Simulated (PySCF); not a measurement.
## C5H9FO3: NMR shielding calculation

The run: NMR shielding calculation of C5H9FO3. Method and program: GIAO PBE0/6-31G NMR shielding, non-relativistic, gas phase (PySCF 2.14.0).

Some settings of this run were made unusual or wrong on purpose. The geometry comes from this level: GFN2-xTB.

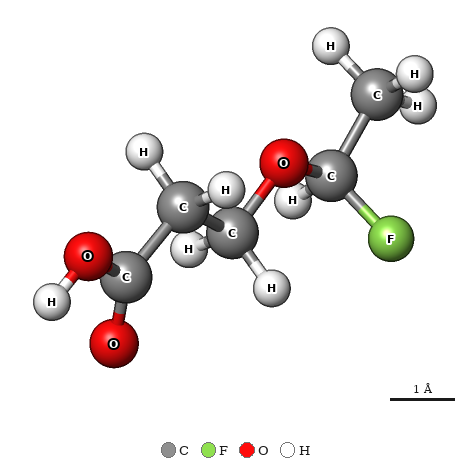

Figure 1. The input geometry (ball-and-stick view, seen at a tilt). Bond lengths as drawn: C–C 1.51 to 1.52 Å, C–F 1.39 Å, C–H 1.08 to 1.11 Å, C–O 1.20 to 1.42 Å and H–O 0.97 Å.

Input:
```
{"job": {"kind": "nmr", "xc": "PBE0", "basis": "6-31G", "pop": false, "scf": {"level_shift": 2.0, "max_cycle": 99}}, "charge": 0, "multiplicity": 1}
C     -3.141962     0.413785     0.448076
C     -1.962752    -0.441113     0.024153
F     -2.182861    -0.901847    -1.270732
O     -0.815400     0.308094     0.055768
C      0.378090    -0.414400    -0.211674
C      1.543670     0.557673    -0.098188
C      2.864352    -0.114874    -0.365024
O      3.034804    -1.288837    -0.546272
O      3.867577     0.771031    -0.374165
H     -3.192231     1.290267    -0.191684
H     -3.004256     0.728506     1.477168
H     -4.060282    -0.157732     0.354910
H     -1.873065    -1.362979     0.630004
H      0.342548    -0.846736    -1.218405
H      0.490804    -1.235082     0.510305
H      1.417622     1.379710    -0.803917
H      1.571601     0.993825     0.902180
H      4.712982     0.327027    -0.547492
```

The first line tells a small driver script what to run in PySCF; the rest is the geometry in Å.

Launch command:
```bash
OMP_NUM_THREADS=1 python <driver script> task.json out
```

Log:
```
final grid: 149616 points
cycle   1  E = -519.9491458168  dE =  2.111e+00  |g| = 1.703e+00  |ddm| = 3.752e+00
cycle   2  E = -520.5768039994  dE = -6.277e-01  |g| = 6.496e-01  |ddm| = 1.131e+00
cycle   3  E = -520.6724268236  dE = -9.562e-02  |g| = 4.104e-01  |ddm| = 4.372e-01
cycle   4  E = -520.7086512452  dE = -3.622e-02  |g| = 2.850e-01  |ddm| = 2.665e-01
cycle   5  E = -520.7267628892  dE = -1.811e-02  |g| = 1.998e-01  |ddm| = 1.841e-01
cycle   6  E = -520.7355787176  dE = -8.816e-03  |g| = 1.456e-01  |ddm| = 1.299e-01
cycle   7  E = -520.7401267504  dE = -4.548e-03  |g| = 1.095e-01  |ddm| = 9.448e-02
cycle   8  E = -520.7426269858  dE = -2.500e-03  |g| = 8.548e-02  |ddm| = 6.911e-02
cycle   9  E = -520.7441146963  dE = -1.488e-03  |g| = 6.675e-02  |ddm| = 5.213e-02
cycle  10  E = -520.7449988258  dE = -8.841e-04  |g| = 5.311e-02  |ddm| = 4.045e-02
cycle  11  E = -520.7455447367  dE = -5.459e-04  |g| = 4.224e-02  |ddm| = 3.101e-02
cycle  12  E = -520.7458658573  dE = -3.211e-04  |g| = 3.484e-02  |ddm| = 2.386e-02
cycle  13  E = -520.7460759730  dE = -2.101e-04  |g| = 2.858e-02  |ddm| = 1.865e-02
cycle  14  E = -520.7462123406  dE = -1.364e-04  |g| = 2.335e-02  |ddm| = 1.473e-02
cycle  15  E = -520.7463001355  dE = -8.779e-05  |g| = 1.924e-02  |ddm| = 1.163e-02
cycle  16  E = -520.7463585254  dE = -5.839e-05  |g| = 1.584e-02  |ddm| = 9.250e-03
cycle  17  E = -520.7463975031  dE = -3.898e-05  |g| = 1.300e-02  |ddm| = 7.376e-03
cycle  18  E = -520.7464227458  dE = -2.524e-05  |g| = 1.084e-02  |ddm| = 5.894e-03
cycle  19  E = -520.7464400416  dE = -1.730e-05  |g| = 8.963e-03  |ddm| = 4.723e-03
cycle  20  E = -520.7464516688  dE = -1.163e-05  |g| = 7.429e-03  |ddm| = 3.812e-03
cycle  21  E = -520.7464594927  dE = -7.824e-06  |g| = 6.192e-03  |ddm| = 3.068e-03
cycle  22  E = -520.7464648264  dE = -5.334e-06  |g| = 5.158e-03  |ddm| = 2.483e-03
cycle  23  E = -520.7464684645  dE = -3.638e-06  |g| = 4.306e-03  |ddm| = 2.011e-03
cycle  24  E = -520.7464709594  dE = -2.495e-06  |g| = 3.604e-03  |ddm| = 1.636e-03
cycle  25  E = -520.7464726864  dE = -1.727e-06  |g| = 3.013e-03  |ddm| = 1.336e-03
cycle  26  E = -520.7464738713  dE = -1.185e-06  |g| = 2.531e-03  |ddm| = 1.096e-03
cycle  27  E = -520.7464746955  dE = -8.242e-07  |g| = 2.126e-03  |ddm| = 8.964e-04
cycle  28  E = -520.7464752670  dE = -5.715e-07  |g| = 1.790e-03  |ddm| = 7.332e-04
cycle  29  E = -520.7464756676  dE = -4.007e-07  |g| = 1.506e-03  |ddm| = 6.025e-04
cycle  30  E = -520.7464759477  dE = -2.801e-07  |g| = 1.267e-03  |ddm| = 4.950e-04
cycle  31  E = -520.7464761446  dE = -1.969e-07  |g| = 1.065e-03  |ddm| = 4.073e-04
cycle  32  E = -520.7464762827  dE = -1.381e-07  |g| = 8.954e-04  |ddm| = 3.353e-04
cycle  33  E = -520.7464763798  dE = -9.712e-08  |g| = 7.528e-04  |ddm| = 2.766e-04
cycle  34  E = -520.7464764482  dE = -6.836e-08  |g| = 6.329e-04  |ddm| = 2.285e-04
cycle  35  E = -520.7464764962  dE = -4.800e-08  |g| = 5.329e-04  |ddm| = 1.896e-04
cycle  36  E = -520.7464765301  dE = -3.389e-08  |g| = 4.492e-04  |ddm| = 1.583e-04
cycle  37  E = -520.7464765539  dE = -2.384e-08  |g| = 3.799e-04  |ddm| = 1.317e-04
cycle  38  E = -520.7464765708  dE = -1.687e-08  |g| = 3.221e-04  |ddm| = 1.096e-04
cycle  39  E = -520.7464765828  dE = -1.197e-08  |g| = 2.739e-04  |ddm| = 9.191e-05
cycle  40  E = -520.7464765914  dE = -8.569e-09  |g| = 2.328e-04  |ddm| = 7.706e-05
cycle  41  E = -520.7464765976  dE = -6.235e-09  |g| = 1.966e-04  |ddm| = 6.502e-05
cycle  42  E = -520.7464766020  dE = -4.428e-09  |g| = 1.662e-04  |ddm| = 5.409e-05
cycle  43  E = -520.7464766052  dE = -3.144e-09  |g| = 1.404e-04  |ddm| = 4.493e-05
cycle  44  E = -520.7464766074  dE = -2.242e-09  |g| = 1.185e-04  |ddm| = 3.741e-05
cycle  45  E = -520.7464766090  dE = -1.595e-09  |g| = 9.983e-05  |ddm| = 3.131e-05
cycle  46  E = -520.7464766101  dE = -1.135e-09  |g| = 8.392e-05  |ddm| = 2.631e-05
cycle  47  E = -520.7464766110  dE = -8.129e-10  |g| = 7.079e-05  |ddm| = 2.215e-05
cycle  48  E = -520.7464766115  dE = -5.684e-10  |g| = 5.984e-05  |ddm| = 1.852e-05
cycle  49  E = -520.7464766119  dE = -4.084e-10  |g| = 5.072e-05  |ddm| = 1.562e-05
cycle  50  E = -520.7464766122  dE = -2.874e-10  |g| = 4.323e-05  |ddm| = 1.319e-05
cycle  51  E = -520.7464766124  dE = -2.069e-10  |g| = 3.675e-05  |ddm| = 1.114e-05
cycle  52  E = -520.7464766126  dE = -1.505e-10  |g| = 3.115e-05  |ddm| = 9.412e-06
level shift removed, Fock matrix diagonalised once more
converged SCF energy = -520.7464766126

GIAO shielding tensors (ppm)
atom      isotropic    diamagn.    paramagn.     s11        s22        s33       span
  0 C      178.028     249.195     -71.167    159.774    172.111    202.197     42.423
  1 C       91.893     237.070    -145.177     66.684     93.730    115.265     48.581
  2 F      330.335     472.745    -142.409    247.761    363.854    379.391    131.631
  3 O      245.346     399.396    -154.049    192.507    255.141    288.390     95.883
  4 C      137.500     242.462    -104.962    102.162    122.938    187.402     85.240
  5 C      166.248     247.780     -81.532    143.407    159.049    196.288     52.881
  6 C       34.887     251.694    -216.806    -63.968     67.820    100.810    164.778
  7 O      -92.094     399.746    -491.840   -366.273   -209.606    299.597    665.870
  8 O      135.530     383.309    -247.778    -22.417    164.307    264.700    287.117
  9 H       31.239      29.488       1.751     27.675     29.829     36.212      8.538
 10 H       31.719      29.468       2.251     27.604     30.134     37.419      9.815
 11 H       31.635      29.481       2.155     27.606     29.417     37.883     10.277
 12 H       27.311      29.183      -1.872     25.516     26.198     30.219      4.703
 13 H       28.305      30.210      -1.906     22.422     29.920     32.572     10.151
 14 H       29.141      30.533      -1.392     24.429     29.702     33.293      8.864
 15 H       29.819      30.012      -0.193     25.139     30.624     33.695      8.556
 16 H       29.866      29.972      -0.106     25.513     30.449     33.637      8.124
 17 H       27.295      28.036      -0.741     20.592     25.653     35.640     15.047
```

Outcome:

| quantity | value |
| --- | --- |
| outcome | converged |
| total energy | −520.746477 hartree |
| HOMO | −8.14 eV |
| LUMO | 0.13 eV |
| dipole moment | 1.97 D |
| isotropic shielding, C | 34.9 to 178.0 ppm |
| isotropic shielding, F | 330.3 ppm |
| isotropic shielding, O | −92.1 to 245.3 ppm |
| isotropic shielding, H | 27.3 to 31.7 ppm |
| hardware | 1 CPU thread, shared host |
| wall time | 27 s |
| peak memory | 0.59 GiB |

What went wrong:

Some settings of this run were drawn to be unusual or wrong. It converged; results that depend on the unusual settings are not reference values.

Hardware: one thread of Arm Neoverse V1. The machine was shared with other jobs.
